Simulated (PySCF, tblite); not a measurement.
# C₂H₉ClGe₂S: geometry, infrared bands and NMR shifts

Wanted: the infrared bands and NMR shifts of C₂H₉ClGe₂S (`C[S][Ge@]([CH3])([Cl])[GeH3]`), by calculation.

The runs use tblite 0.8.0 and PySCF 2.14.0, with density-fitted response routines of our own; the level of theory stands in each step. All values are computed, except where a source is named. Atoms are numbered from 0 throughout.

## 1. The starting structure

15 atoms, charge 0, multiplicity 1; geometry from: force field or distance geometry start.

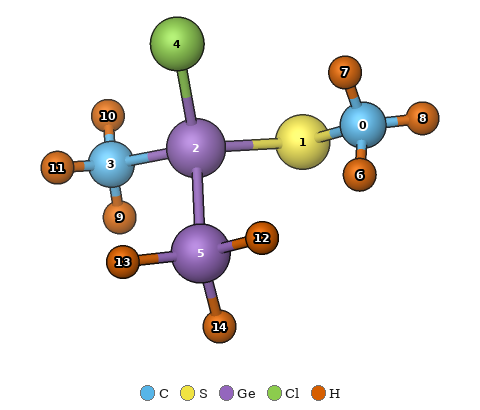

The starting geometry (carbon blue, sulfur yellow, germanium purple, chlorine green, hydrogen orange), atoms numbered; sticks join atoms by distance.

## 2. Relaxing the molecule with GFN2-xTB

Job settings and geometry (Å):

```
{"job": {"kind": "relax", "xc": "GFN2-xTB", "basis": "xTB"}, "charge": 0, "multiplicity": 1}
C      2.442200    -0.662500    -0.477500
S      1.655700     0.980500    -0.672200
Ge    -0.153600     0.436800     0.504100
C     -1.325000     2.003000     0.592800
Cl     0.376800    -0.167200     2.515900
Ge    -1.353900    -1.334900    -0.585500
H      1.801500    -1.435400    -0.952400
H      2.591700    -0.889400     0.601200
H      3.426000    -0.653500    -0.980600
H     -1.614400     2.307500    -0.419200
H     -0.790800     2.822900     1.104800
H     -2.239900     1.734600     1.179700
H     -0.499100    -2.625200    -0.540400
H     -2.681900    -1.583300     0.157600
H     -1.640000    -0.925900    -2.050300
```

Launch:

```console
$ OMP_NUM_THREADS=1 python probes_run.py task.json out
```

This one command runs all jobs of the session in turn.

What it wrote:

```text
step      E/eV     max force
  0    -560.33186    0.991
  1    -560.39698    0.559
  2    -560.43907    0.391
  3    -560.45380    0.348
  4    -560.47575    0.323
  5    -560.48421    0.319
  6    -560.49976    0.332
  7    -560.50823    0.278
  8    -560.51781    0.300
  9    -560.52510    0.306
 10    -560.53057    0.221
 11    -560.53341    0.163
 12    -560.53526    0.180
 13    -560.53705    0.145
 14    -560.53867    0.113
 15    -560.53986    0.101
 16    -560.54077    0.088
 17    -560.54161    0.084
 18    -560.54245    0.085
 19    -560.54326    0.085
 20    -560.54408    0.090
 21    -560.54506    0.096
 22    -560.54610    0.101
 23    -560.54690    0.079
 24    -560.54739    0.062
 25    -560.54779    0.067
 26    -560.54825    0.074
 27    -560.54877    0.080
 28    -560.54923    0.077
 29    -560.54961    0.059
 30    -560.55001    0.071
 31    -560.55053    0.076
 32    -560.55114    0.077
 33    -560.55166    0.069
 34    -560.55197    0.041
 35    -560.55214    0.040
 36    -560.55228    0.039
 37    -560.55245    0.044
 38    -560.55271    0.057
 39    -560.55304    0.054
 40    -560.55337    0.042
 41    -560.55360    0.040
 42    -560.55376    0.032
 43    -560.55390    0.032
 44    -560.55405    0.032
 45    -560.55416    0.022
 46    -560.55422    0.021
 47    -560.55428    0.021
 48    -560.55435    0.024
 49    -560.55443    0.025
 50    -560.55447    0.016
 51    -560.55450    0.016
 52    -560.55451    0.014
 53    -560.55454    0.019
 54    -560.55457    0.021
 55    -560.55460    0.019
 56    -560.55463    0.020
 57    -560.55465    0.015
 58    -560.55467    0.014
 59    -560.55469    0.014
 60    -560.55472    0.019
 61    -560.55473    0.016
 62    -560.55475    0.009
```

Along the way: (not every step is listed)

```csv
step,energy from step 0 (eV),largest force (eV/Å)
0,0.0000,0.9908
1,-0.0651,0.5586
2,-0.1072,0.3911
3,-0.1219,0.3485
4,-0.1439,0.3226
5,-0.1523,0.3188
6,-0.1679,0.3319
7,-0.1764,0.2778
8,-0.1860,0.3001
12,-0.2034,0.1802
16,-0.2089,0.0882
20,-0.2122,0.0900
24,-0.2155,0.0616
28,-0.2174,0.0773
32,-0.2193,0.0773
36,-0.2204,0.0387
40,-0.2215,0.0424
44,-0.2222,0.0320
48,-0.2225,0.0244
52,-0.2227,0.0136
56,-0.2228,0.0202
57,-0.2228,0.0149
58,-0.2228,0.0140
59,-0.2228,0.0139
60,-0.2229,0.0185
61,-0.2229,0.0162
62,-0.2229,0.0091
```

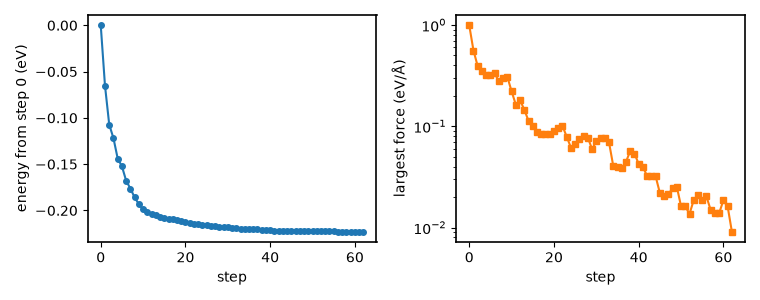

Energy and largest force along the relaxation.

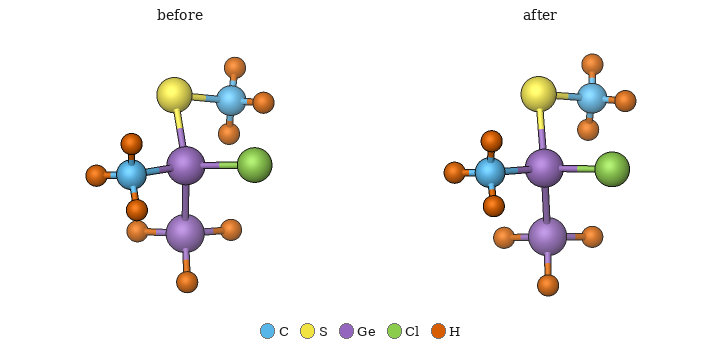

The geometry before (left) and after (right).

Close pairs (by a distance rule), those that changed most:

```csv
bond,before (Å),after (Å),change (Å)
Ge2–Ge5,2.401,2.455,+0.054
Ge5–H12,1.548,1.503,-0.045
Ge5–H14,1.548,1.503,-0.045
Ge5–H13,1.542,1.500,-0.042
Ge2–C3,1.958,1.998,+0.040
C3–H11,1.120,1.086,-0.033
C0–H7,1.112,1.086,-0.026
S1–Ge2,2.226,2.250,+0.024
```

The final coordinates are the input of the step that follows.

## 3. Vibrational analysis with GFN2-xTB

Job settings and geometry (Å):

```
{"job": {"kind": "ir", "xc": "GFN2-xTB", "basis": "xTB"}, "charge": 0, "multiplicity": 1}
C      2.514412    -0.653313    -0.495222
S      1.702600     0.980240    -0.531760
Ge    -0.231672     0.443371     0.483807
C     -1.316239     2.114727     0.632564
Cl     0.246160    -0.170811     2.483606
Ge    -1.386372    -1.440963    -0.585358
H      1.900649    -1.385167    -1.016217
H      2.683002    -0.956897     0.534133
H      3.463024    -0.535480    -1.007956
H     -1.600527     2.465446    -0.355025
H     -0.734560     2.888638     1.125062
H     -2.213627     1.923376     1.214307
H     -0.642631    -2.745723    -0.527612
H     -2.710398    -1.716240     0.063718
H     -1.678237    -1.203215    -2.039959
```

What it wrote:

```text
mode    cm-1     km/mol
  1     -23.8      1.29
  2      43.1      2.41
  3      61.3      0.18
  4      72.6      2.18
  5      83.8      4.13
  6      96.2      1.98
  7     113.3      2.34
  8     130.2     12.91
  9     138.2      2.77
 10     192.5      3.59
 11     224.3     10.34
 12     344.5     57.60
 13     358.6     55.88
 14     370.6     11.64
 15     374.6      4.66
 16     541.2     38.05
 17     713.2      1.82
 18     730.8    751.58
 19     753.8     65.30
 20     773.1    181.11
 21     844.7    119.96
 22     857.8    140.54
 23     944.3      0.23
 24     949.9      4.99
 25    1291.8      5.70
 26    1316.8      0.56
 27    1439.5      1.60
 28    1442.0      8.22
 29    1442.4      1.39
 30    1452.5      6.56
 31    1908.9    149.43
 32    2010.9    470.65
 33    2024.5    475.77
 34    2992.8      7.74
 35    3016.0      6.71
 36    3021.4      6.97
 37    3023.3     15.25
 38    3026.4     18.77
 39    3057.9      2.47
```

Which atoms move in the most intense modes:

| cm⁻¹ | km/mol | atoms |
| --- | --- | --- |
| 731 | 751.6 | H10 24 %, H14 19 %, H13 17 %, H12 17 % |
| 754 | 65.3 | H9 40 %, H11 37 %, C3 17 % |
| 773 | 181.1 | H10 26 %, H14 16 %, H13 14 %, H12 14 % |
| 845 | 120.0 | H14 53 %, H13 25 %, H12 21 % |
| 858 | 140.5 | H12 47 %, H13 41 %, H14 11 % |
| 1909 | 149.4 | H12 38 %, H14 36 %, H13 26 % |
| 2011 | 470.6 | H12 53 %, H14 44 % |
| 2024 | 475.8 | H13 72 %, H14 20 % |

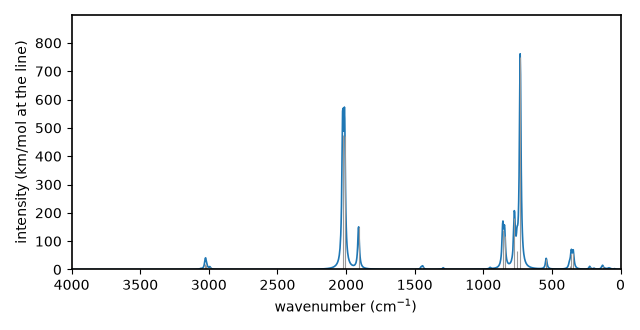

The infrared spectrum from these modes, unscaled. Lines are broadened to a width of 14 cm⁻¹ (Lorentzian).

## 4. NMR shieldings: PBE0/pcSseg-1

Same as in step 3 but for these lines:

```diff
@@ -1,2 +1,2 @@
-{"job": {"kind": "ir", "xc": "GFN2-xTB", "basis": "xTB"}, "charge": 0, "multiplicity": 1}
+{"job": {"kind": "nmr", "xc": "PBE0", "basis": "pcSseg-1"}, "charge": 0, "multiplicity": 1}
 C      2.514412    -0.653313    -0.495222
```

Level: GIAO PBE0/pcSseg-1 NMR shielding, non-relativistic, gas phase.

What it wrote:

```text
coarse grid: 60072 points
cycle   1  E = -5092.5779338719  dE = -1.074e+00  |g| = 1.264e+00  |ddm| = 3.661e+00
cycle   2  E = -5092.4815823976  dE =  9.635e-02  |g| = 1.382e+00  |ddm| = 1.618e+00
cycle   3  E = -5092.7028799123  dE = -2.213e-01  |g| = 1.617e-01  |ddm| = 1.149e+00
cycle   4  E = -5092.7082230642  dE = -5.343e-03  |g| = 5.699e-02  |ddm| = 2.422e-01
cycle   5  E = -5092.7089786875  dE = -7.556e-04  |g| = 1.022e-02  |ddm| = 6.963e-02
cycle   6  E = -5092.7089959113  dE = -1.722e-05  |g| = 2.666e-03  |ddm| = 1.112e-02
cycle   7  E = -5092.7089974870  dE = -1.576e-06  |g| = 4.883e-04  |ddm| = 2.869e-03
final grid: 120336 points
cycle   8  E = -5092.7089602247  dE = -5.062e-08  |g| = 5.701e-04  |ddm| = 1.936e-03
cycle   9  E = -5092.7089601873  dE =  3.737e-08  |g| = 7.656e-04  |ddm| = 1.291e-03
cycle  10  E = -5092.7089602933  dE = -1.060e-07  |g| = 4.899e-05  |ddm| = 6.669e-04
cycle  11  E = -5092.7089602938  dE = -4.984e-10  |g| = 1.527e-05  |ddm| = 5.956e-05
converged SCF energy = -5092.7089602938

GIAO shielding tensors (ppm)
atom      isotropic    diamagn.    paramagn.     s11        s22        s33       span
  0 C      171.292     251.196     -79.904    159.676    165.466    188.733     29.057
  1 S      570.518    1058.465    -487.947    460.185    552.112    699.256    239.071
  2 Ge    1185.602    2757.906   -1572.304   1085.267   1220.347   1251.192    165.925
  3 C      174.446     250.914     -76.468    160.268    168.771    194.300     34.032
  4 Cl     905.831    1150.041    -244.210    777.857    932.395   1007.242    229.384
  5 Ge    1662.297    2755.170   -1092.873   1598.090   1661.156   1727.645    129.555
  6 H       29.576      31.330      -1.754     22.932     29.730     36.065     13.133
  7 H       29.187      30.365      -1.178     22.993     28.651     35.917     12.923
  8 H       29.497      28.622       0.875     23.535     25.943     39.013     15.478
  9 H       30.875      30.114       0.761     25.778     27.850     38.996     13.218
 10 H       30.448      29.018       1.430     25.318     27.845     38.179     12.861
 11 H       30.641      29.176       1.464     25.736     27.843     38.344     12.608
 12 H       27.957      28.860      -0.902     20.785     23.594     39.493     18.708
 13 H       28.246      28.763      -0.516     21.133     23.068     40.538     19.405
 14 H       28.294      28.905      -0.611     21.252     22.758     40.871     19.619
```

Run time: 1.9 min. Hardware: 1 thread of Intel Xeon at 2.50GHz, shared host; peak memory 0.87 GiB.

The references, computed at this level on geometries of the same kind, shield at (ppm): 1H TMS 31.72, 13C TMS 186.9, 33S CS2 504, 73Ge GeMe4 1331, 35Cl HCl 950. Their shielding less the atom's gives the shift. The references are single molecules in the gas phase. Atoms listed in one row are averaged.

| atoms | environment | σ (ppm) | δ (ppm) |
| --- | --- | --- | --- |
| C0 | methyl carbon bonded to S | 171.3 | 15.6 |
| C3 | methyl carbon bonded to Ge | 174.4 | 12.5 |
| H12, H13, H14 | hydrogen on a germanium bonded to Ge | 28.17 | 3.55 |
| H6, H7, H8 | hydrogen on a methyl carbon bonded to S | 29.42 | 2.30 |
| H9, H10, H11 | hydrogen on a methyl carbon bonded to Ge | 30.65 | 1.06 |
| S1 | sulfur bonded to C, Ge | 571 | -67 |
| Ge2 | germanium bonded to C, Cl, Ge, S | 1186 | 145 |
| Ge5 | germanium bonded to Ge, 3 H | 1662 | -331 |
| Cl4 | chlorine bonded to Ge | 906 | 44 |

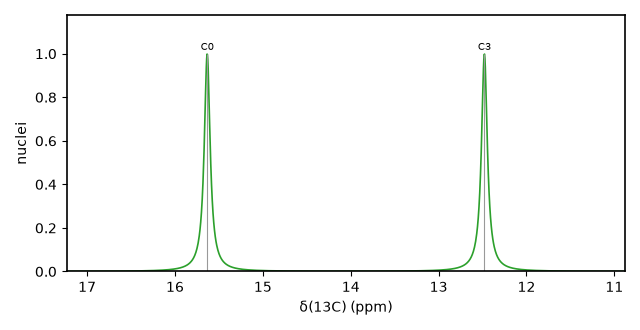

13C lines at the computed shifts, without couplings. Lines are broadened to a width of 0.08 ppm (Lorentzian).

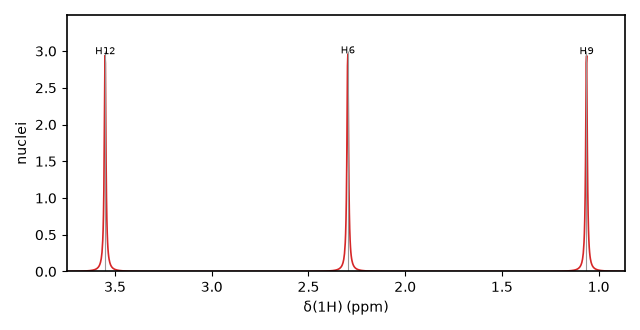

1H lines at the computed shifts, without couplings. Lines are broadened to a width of 0.01 ppm (Lorentzian).

The run also stored atomic charges by several schemes (e):

| atoms | Mulliken | IAO | Hirshfeld | ESP fit |
| --- | --- | --- | --- | --- |
| C0 | -0.39 | -0.49 | -0.12 | -0.41 |
| S1 | -0.20 | -0.15 | -0.10 | -0.21 |
| Ge2 | 0.39 | 0.65 | 0.31 | 0.36 |
| C3 | -0.50 | -0.66 | -0.20 | -0.56 |
| Cl4 | -0.32 | -0.33 | -0.17 | -0.21 |
| Ge5 | 0.05 | 0.19 | 0.20 | 0.09 |

Mulliken charges:

C0 -0.39; S1 -0.20; Ge2 0.39; C3 -0.50; Cl4 -0.32; Ge5 0.05; H6 0.16; H7 0.16; H8 0.16; H9 0.15; H10 0.16; H11 0.15; H12 0.01; H13 0.02; H14 0.01

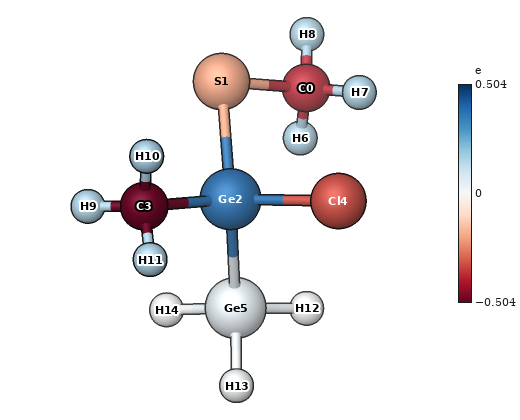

Mulliken charges, as colours on the atoms.

Mayer bond orders: C0–S1 0.98, S1–Ge2 1.05, Ge2–C3 1.05, Ge2–Cl4 0.93, Ge2–Ge5 0.87.

## 5. What came out

| quantity | value |
| --- | --- |
| strongest single infrared mode (GFN2-xTB) | 731 cm⁻¹, 752 km/mol |
| zero-point energy (GFN2-xTB) | 60.3 kcal/mol |
| 13C shifts against TMS (PBE0/pcSseg-1) | 15.6, 12.5 ppm |
| 1H shifts against TMS (PBE0/pcSseg-1, means over atoms taken as alike) | 3.55, 2.30, 1.06 ppm |
| 33S shifts against CS2 (PBE0/pcSseg-1) | -67 ppm |
| 73Ge shifts against GeMe4 (PBE0/pcSseg-1) | 145, -331 ppm |
| 35Cl shifts against HCl (PBE0/pcSseg-1) | 44 ppm |

What this shows: Relaxing lowered the energy by 0.223 eV in 62 steps; the close pair that moved most is Ge2–Ge5, from 2.401 to 2.455 Å. The lowest mode is imaginary (24i cm⁻¹), so the xTB geometry is not a minimum. The strongest single mode, at 731 cm⁻¹, has its largest shares on H10, H14, H13 and H12 (the list is cut at 4 atoms). Unscaled tight-binding wavenumbers are off by several per cent, some by more. Its intensities can rank the bands wrongly. Spin-orbit coupling is left out, which matters for shieldings and couplings at and beside the heavy atoms.
